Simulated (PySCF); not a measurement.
**Run report: C$_{5}$H$_{11}$N, NMR shielding calculation**

System: C$_{5}$H$_{11}$N, SMILES NC1CCCC1.
Method: GIAO OLYP/pcSseg-1 NMR shielding, non-relativistic, IEF-PCM chloroform (PySCF 2.14.0).

The geometry comes from this level: GFN1-xTB. Figures and captions count atoms from 1; the log counts them from 0 in places.

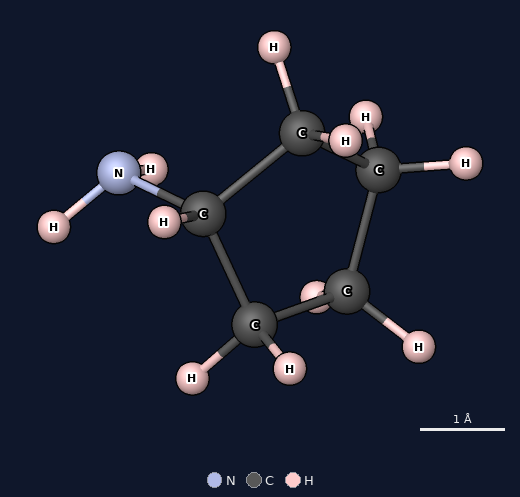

Fig. 1: The structure as given in the input (ball-and-stick view, seen at a tilt). Bond lengths as drawn: C–C 1.53 to 1.54 Å, C–H 1.09 to 1.10 Å, C–N 1.46 Å and H–N 1.01 Å.

## Results in brief

- outcome: converged
- total energy: −251.754076 hartree
- HOMO: −4.99 eV
- LUMO: 0.46 eV
- dipole moment: 1.47 D
- isotropic shielding, N: 204.8 ppm
- isotropic shielding, C: 121.8 to 157.3 ppm
- isotropic shielding, H: 28.2 to 30.9 ppm
- hardware: 1 CPU thread, shared host
- wall time: 16 s
- peak memory: 1 GiB

## Input
```
{"job": {"xc": "OLYP", "basis": "pcSseg-1", "solvent": "chloroform", "grid": 1, "scf": {"conv": 1e-06}, "kind": "nmr", "pop": false}, "charge": 0, "multiplicity": 1}
N      1.594644    -0.724959    -0.874866
C      1.009248    -0.248261     0.371943
C      0.429878     1.170267     0.234281
C     -0.982089     0.972861    -0.338512
C     -1.394702    -0.473970     0.001440
C     -0.203788    -1.108834     0.737420
H      2.395052    -0.147717    -1.108230
H      0.912581    -0.637412    -1.620558
H      1.784284    -0.293942     1.146129
H      1.047576     1.795894    -0.413501
H      0.378856     1.641014     1.220113
H     -0.973101     1.117236    -1.422484
H     -1.682168     1.695419     0.087371
H     -1.615508    -1.027984    -0.914912
H     -2.292058    -0.492357     0.624580
H     -0.050350    -2.148134     0.441312
H     -0.365353    -1.077090     1.818564
```

The first line tells a small driver script what to run in PySCF; the rest is the geometry in Å.

Launch command:
```bash
OMP_NUM_THREADS=1 python <driver script> task.json out
```

## Log
```
final grid: 58216 points
cycle   1  E = -251.6551657085  dE =  3.994e-01  |g| = 5.970e-01  |ddm| = 3.543e+00
cycle   2  E = -251.5027234044  dE =  1.524e-01  |g| = 9.819e-01  |ddm| = 1.793e+00
cycle   3  E = -251.7528953213  dE = -2.502e-01  |g| = 7.288e-02  |ddm| = 1.183e+00
cycle   4  E = -251.7540048771  dE = -1.110e-03  |g| = 1.738e-02  |ddm| = 9.191e-02
cycle   5  E = -251.7540547860  dE = -4.991e-05  |g| = 9.459e-03  |ddm| = 2.180e-02
cycle   6  E = -251.7540757479  dE = -2.096e-05  |g| = 8.522e-04  |ddm| = 7.834e-03
cycle   7  E = -251.7540759006  dE = -1.527e-07  |g| = 3.313e-04  |ddm| = 1.387e-03
converged SCF energy = -251.7540759006

GIAO shielding tensors (ppm)
atom      isotropic    diamagn.    paramagn.     s11        s22        s33       span
  0 N      204.809     316.365    -111.556    161.984    205.191    247.252     85.268
  1 C      121.756     246.175    -124.418    107.207    124.214    133.847     26.641
  2 C      140.265     247.056    -106.791    112.501    139.934    168.359     55.858
  3 C      157.294     246.261     -88.967    124.364    167.902    179.616     55.252
  4 C      156.394     245.980     -89.586    123.427    168.328    177.427     54.000
  5 C      145.157     245.656    -100.499    117.994    147.597    169.879     51.886
  6 H       30.873      31.703      -0.830     24.480     27.470     40.669     16.189
  7 H       30.658      33.212      -2.553     24.385     31.115     36.475     12.090
  8 H       28.238      31.258      -3.021     24.407     26.668     33.638      9.230
  9 H       30.251      31.583      -1.332     26.726     28.219     35.809      9.082
 10 H       29.653      31.254      -1.601     25.264     27.630     36.066     10.802
 11 H       29.579      30.640      -1.062     25.356     27.501     35.880     10.524
 12 H       29.816      29.681       0.135     24.834     28.074     36.540     11.706
 13 H       29.669      30.300      -0.631     25.293     27.800     35.914     10.621
 14 H       29.811      29.512       0.299     24.749     28.108     36.576     11.827
 15 H       29.956      29.941       0.015     26.257     27.869     35.741      9.484
 16 H       29.752      30.477      -0.725     24.853     28.069     36.334     11.481
```

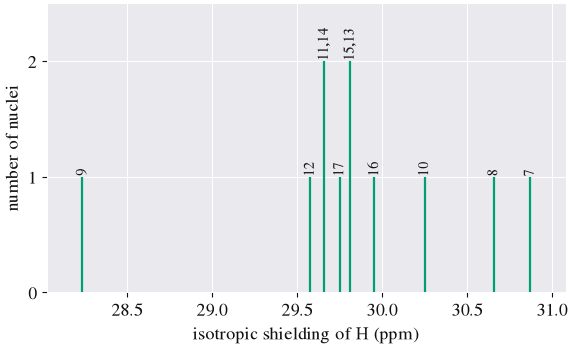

Fig. 2: Isotropic shieldings of the hydrogen nuclei in this fixed geometry, labelled by atom number; shielding grows to the right, so chemical shift grows to the left. The least shielded is H9 (28.2 ppm), the most shielded H7 (30.9 ppm).

Hardware used: one thread of Arm Neoverse N1. The machine was shared with other jobs.
